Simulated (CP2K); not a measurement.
# BSiH2SCl (SMILES ClB1[SiH2]S1): levels of theory compared

Aim: a comparison of 3 runs (AM1, PM6, GFN1-xTB) of BSiH2SCl. 

The calculation is run with CP2K 2026.2.

5 further runs of the same task are left out: 2 that didn't finish, 3 set aside as unsound or not needed.

## Step 1: The molecule

BSiH2SCl: 6 atoms, total charge 0, spin state singlet. As SMILES, `ClB1[SiH2]S1`. The coordinates come from a GFN2-xTB relaxation.

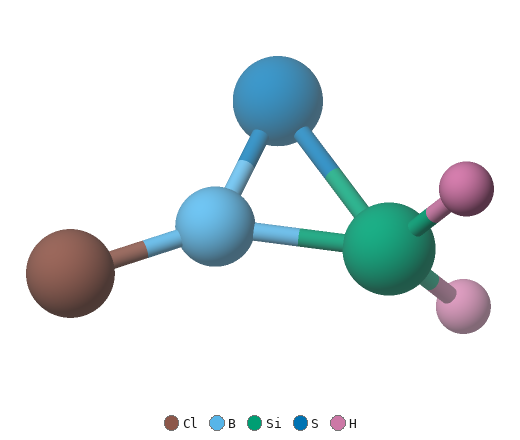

The structure, seen from a chosen angle (chlorine brown, boron blue, silicon teal, sulfur blue, hydrogen pink).

## Step 2: Energy and forces at AM1 (run 1)

File calc.inp:

```
&GLOBAL
  PROJECT_NAME calc
  RUN_TYPE ENERGY_FORCE
  PRINT_LEVEL MEDIUM
&END GLOBAL
&FORCE_EVAL
  METHOD QS
  &DFT
    ! Quickstep
    &QS
      METHOD AM1
      EPS_DEFAULT 1.0E-10
      &SE
        &COULOMB
          CUTOFF [angstrom] 50
          RC_RANGE [angstrom] 0
        &END COULOMB
        &EXCHANGE
          CUTOFF [angstrom] 50
          RC_RANGE [angstrom] 0
        &END EXCHANGE
      &END SE
    &END QS
    ! cluster boundary conditions
    &POISSON
      PERIODIC NONE
      POISSON_SOLVER ANALYTIC
    &END POISSON
    &SCF
      SCF_GUESS ATOMIC
      EPS_SCF 1.0E-07
      MAX_SCF 80
      ADDED_MOS 2
      &DIAGONALIZATION
        ALGORITHM STANDARD
      &END DIAGONALIZATION
      &MIXING
        METHOD DIRECT_P_MIXING
        ALPHA 0.4
      &END MIXING
    &END SCF
    &PRINT
      &MOMENTS
        PERIODIC F
        REFERENCE COM
        MAX_MOMENT 1
      &END MOMENTS
      &MO ON
        ENERGIES T
        OCCUPATION_NUMBERS T
        NDIGITS 6
        &EACH
          QS_SCF 0
        &END EACH
        ADD_LAST NUMERIC
      &END MO
      &HIRSHFELD OFF
      &END HIRSHFELD
    &END PRINT
  &END DFT
  &SUBSYS
    ! vacuum box
    &CELL
      ABC 12.7 14.5 12
      PERIODIC NONE
    &END CELL
    &COORD
      Cl     6.260220     5.017355     6.735985
      B      6.178500     6.637005     6.214605
      Si     6.936290     8.394735     6.115305
      S      4.997540     7.580605     5.291805
      H      7.702460     8.895215     4.981015
      H      6.591100     9.482645     7.018985
    &END COORD
  &END SUBSYS
  &PRINT
    &FORCES ON
    &END FORCES
  &END PRINT
&END FORCE_EVAL
```

Launch:

```bash
OMP_NUM_THREADS=1 cp2k.psmp -i calc.inp > calc.out 2>&1
```

Standard output:

```text
CP2K| version string:                                       CP2K version 2026.2
[...]
 GLOBAL| Method name                                                        CP2K
[...]
 GLOBAL| Run type                                                   ENERGY_FORCE
[...]
                             - Atoms:                                          6
[...]
                             - Spherical basis functions:                     18
[...]
 Number of electrons:                                                         22
[...]
     1 P_Mix/Diag. 0.40E+00    0.0     0.68185490       -24.3273865844 -2.43E+01
[...]
    24 DIIS/Diag.  0.73E-07    0.0     0.00000010       -27.5257925445 -1.14E-13
  *** SCF run converged in    24 steps ***
  Core-core repulsion energy [eV]:                            960.74773804226140
  Core Hamiltonian energy [eV]:                             -1185.42355907108640
  Two-electron integral energy [eV]:                        -1048.67817170933085
  Electronic energy [eV]:                                   -1709.76264492575183
  Total energy [eV]:                                         -749.01490688349043
  Atomic reference energy [eV]:                               748.68244270097296
  Heat of formation [kcal/mol]:                                -7.66680679077803
[...]
 SE_DIPOLE| Moment [Debye]         -2.27201782      -0.72972278      -1.02659797
 SE_DIPOLE| Derivative [a.u.]       0.00000000       0.00000000       0.00000000
 ENERGY| Total FORCE_EVAL ( QS ) energy [hartree]            -27.525792544469375
[...]
```

Wall time 0.28 s (1 thread of Arm Neoverse V1, shared host).

## Step 3: Energy and gradient at PM6 (run 2)

File qs.inp:

```
&GLOBAL
    PROJECT_NAME qs
    RUN_TYPE ENERGY_FORCE
    PRINT_LEVEL MEDIUM
&END GLOBAL
&FORCE_EVAL
    METHOD Quickstep
    &DFT
        CHARGE 0
        MULTIPLICITY 1
        &QS
            METHOD PM6
            EPS_DEFAULT 1.0E-10
            &SE
                &COULOMB
                    CUTOFF [angstrom] 50
                    RC_RANGE [angstrom] 0
                &END COULOMB
                &EXCHANGE
                    CUTOFF [angstrom] 50
                    RC_RANGE [angstrom] 0
                &END EXCHANGE
            &END SE
        &END QS
        &POISSON
            PERIODIC NONE
            POISSON_SOLVER ANALYTIC
        &END POISSON
        &SCF
            SCF_GUESS ATOMIC
            EPS_SCF 1.0E-07
            MAX_SCF 100
            LEVEL_SHIFT 0.5
            EPS_DIIS 0.5
            &DIAGONALIZATION
                ALGORITHM STANDARD
            &END DIAGONALIZATION
            &MIXING
                METHOD DIRECT_P_MIXING
                ALPHA 0.4
            &END MIXING
        &END SCF
        &PRINT
            &MOMENTS
                PERIODIC F
                REFERENCE COM
                MAX_MOMENT 1
            &END MOMENTS
            &MO ON
                ENERGIES T
                OCCUPATION_NUMBERS T
                NDIGITS 6
                &EACH
                    QS_SCF 0
                &END EACH
                ADD_LAST NUMERIC
            &END MO
            &HIRSHFELD OFF
            &END HIRSHFELD
        &END PRINT
    &END DFT
    &SUBSYS
        &CELL
            ABC [angstrom] 14.7 16.5 14
            PERIODIC NONE
        &END CELL
        &COORD
            Cl    -0.184130    -2.650570     0.676370
            B     -0.265850    -1.030920     0.154990
            Si     0.491940     0.726810     0.055690
            S     -1.446810    -0.087320    -0.767810
            H      1.258110     1.227290    -1.078600
            H      0.146750     1.814720     0.959370
        &END COORD
        &TOPOLOGY
            &CENTER_COORDINATES
            &END CENTER_COORDINATES
        &END TOPOLOGY
    &END SUBSYS
    &PRINT
        &FORCES ON
        &END FORCES
    &END PRINT
&END FORCE_EVAL
```

Launch:

```bash
OMP_NUM_THREADS=1 cp2k.psmp -i qs.inp > qs.out 2>&1
```

Standard output:

```text
CP2K| version string:                                       CP2K version 2026.2
[...]
 GLOBAL| Method name                                                        CP2K
[...]
 GLOBAL| Run type                                                   ENERGY_FORCE
[...]
                             - Atoms:                                          6
[...]
                             - Spherical basis functions:                     33
[...]
 Number of electrons:                                                         22
[...]
     1 P_Mix/Diag. 0.40E+00    0.0     0.62424263       -18.1753622475 -1.82E+01
[...]
    49 DIIS/Diag.  0.15E-06    0.0     0.00000010       -21.4446742721 -1.07E-13
  *** SCF run converged in    49 steps ***
  Core-core repulsion energy [eV]:                            874.92337587855911
  Core Hamiltonian energy [eV]:                              -886.19239050841202
  Two-electron integral energy [eV]:                        -1144.54049733381567
  Electronic energy [eV]:                                   -1458.46263917531974
  Total energy [eV]:                                         -583.53926329676074
  Atomic reference energy [eV]:                               584.35122070097304
  Heat of formation [kcal/mol]:                                18.72418404081467
[...]
 SE_DIPOLE| Moment [Debye]         -2.93269206      -2.01463281      -1.01106862
 SE_DIPOLE| Derivative [a.u.]       0.00000000       0.00000000       0.00000000
 ENERGY| Total FORCE_EVAL ( QS ) energy [hartree]            -21.444674272093874
[...]
```

Wall time 0.32 s (1 thread of Arm Neoverse V1, shared host).

## Step 4: A single-point energy at GFN1-xTB (run 3)

File run.inp:

```
&GLOBAL
    PROJECT run
    RUN_TYPE ENERGY
    PRINT_LEVEL MEDIUM
&END
&FORCE_EVAL
    METHOD QUICKSTEP
    &DFT
        CHARGE 0
        MULTIPLICITY 1
        &QS
            METHOD XTB
            EPS_DEFAULT 1.0E-10
            &XTB
                GFN_TYPE TBLITE
                &TBLITE
                    METHOD GFN1
                &END
                CHECK_ATOMIC_CHARGES F
            &END
        &END
        &POISSON
            PERIODIC NONE
            POISSON_SOLVER ANALYTIC
        &END
        ! self-consistent field
        &SCF
            SCF_GUESS ATOMIC
            EPS_SCF 1.0E-07
            MAX_SCF 150
            ADDED_MOS 4
            &DIAGONALIZATION
                ALGORITHM STANDARD
            &END
            &MIXING
                METHOD DIRECT_P_MIXING
                ALPHA 0.4
            &END
            &SMEAR ON
                METHOD FERMI_DIRAC
                ELECTRONIC_TEMPERATURE [K] 300
            &END
        &END
        ! extra output
        &PRINT
            &MOMENTS
                PERIODIC F
                REFERENCE COM
                MAX_MOMENT 1
            &END
            &MO ON
                ENERGIES T
                OCCUPATION_NUMBERS T
                NDIGITS 6
                &EACH
                    QS_SCF 0
                &END
                ADD_LAST NUMERIC
            &END
            &HIRSHFELD OFF
            &END
        &END
    &END
    &SUBSYS
        ! box in angstrom
        &CELL
            ABC [angstrom] 10.7 12.5 10
            PERIODIC NONE
        &END
        &COORD
            Cl    -0.184130    -2.650570     0.676370
            B     -0.265850    -1.030920     0.154990
            Si     0.491940     0.726810     0.055690
            S     -1.446810    -0.087320    -0.767810
            H      1.258110     1.227290    -1.078600
            H      0.146750     1.814720     0.959370
        &END
        &TOPOLOGY
            &CENTER_COORDINATES
            &END
        &END
    &END
&END
```

Launch:

```bash
OMP_NUM_THREADS=1 cp2k.psmp run.inp > run.out
```

Standard output:

```text
CP2K| version string:                                       CP2K version 2026.2
[...]
 GLOBAL| Method name                                                        CP2K
[...]
 GLOBAL| Run type                                                         ENERGY
[...]
                             - Atoms:                                          6
[...]
                             - Spherical basis functions:                     35
[...]
 Number of electrons:                                                         22
[...]
  *** SCF run converged in    14 steps ***
[...]
  Fermi energy:                                                -0.31546961317655
[...]
 TB_DIPOLE| Moment [Debye]          1.13580011       0.60376515       0.44257742
 TB_DIPOLE| Derivative [a.u.]       0.00000000       0.00000000       0.00000000
[...]
 ENERGY| Total FORCE_EVAL ( QS ) energy [hartree]            -12.335007888788649
[...]
```

Wall time 0.26 s (1 thread of Arm Neoverse V1, shared host).

## Step 5: Overview of the runs

```csv
run,level,iteration cap,cell,energy (Eh),dipole moment (D),HOMO energy (eV),LUMO energy (eV),wall time
1,AM1,80,"(12.7, 14.5, 12)",-27.525793,2.60,-9.94,-2.00,0.28 s
2,PM6,100,"(14.7, 16.5, 14)",-21.444674,3.70,-8.51,-1.55,0.32 s
3,GFN1-xTB,150,"(10.7, 12.5, 10)",-12.335008,1.36,-10.66,-7.69,0.26 s
```

## Step 6: Results

```
                                        quantity         value
                             run 3: total energy  -12.33501 Eh
run 3: dipole moment (from atomic charges alone)        1.36 D
                              run 3: HOMO energy     -10.66 eV
                              run 3: LUMO energy      -7.69 eV
                            run 3: HOMO–LUMO gap       2.97 eV
```

**Reading.** The dipole moment (its size) runs from 1.36 D (GFN1-xTB) to 3.70 D (PM6). Some of these are taken from atomic charges alone. The HOMO–LUMO gap runs from 2.97 eV (GFN1-xTB) to 7.94 eV (AM1). Force-field and semi-empirical energies have zeros of their own, so their totals don't compare. All runs together took 0.86 s, the longest 0.32 s.
